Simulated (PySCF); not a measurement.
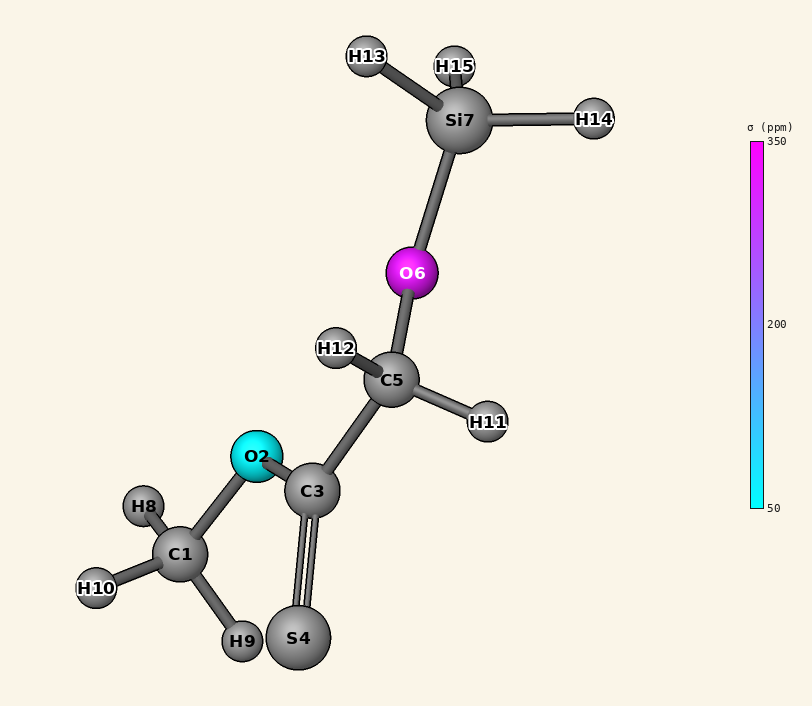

Atoms are coloured by their isotropic NMR shieldings (O only, the others grey). Geometry: an end point of a reaction path computed with GFN2-xTB. Properties computed with GIAO PBE0/pcSseg-1 NMR shielding, non-relativistic, gas phase (PySCF 2.14.0).

Give the isotropic NMR shieldings of the O atoms atom by atom.

```json
{"atom": "O2", "σ (ppm)": "57.6"}
{"atom": "O6", "σ (ppm)": "322.9"}
```

Timing: the PBE0/pcSseg-1 NMR shielding run behind this (15 atoms in its input) took 32 s (wall time) on one thread of Arm Neoverse N1, with a peak memory of 0.79 GiB. The host was shared, so the time is rough.
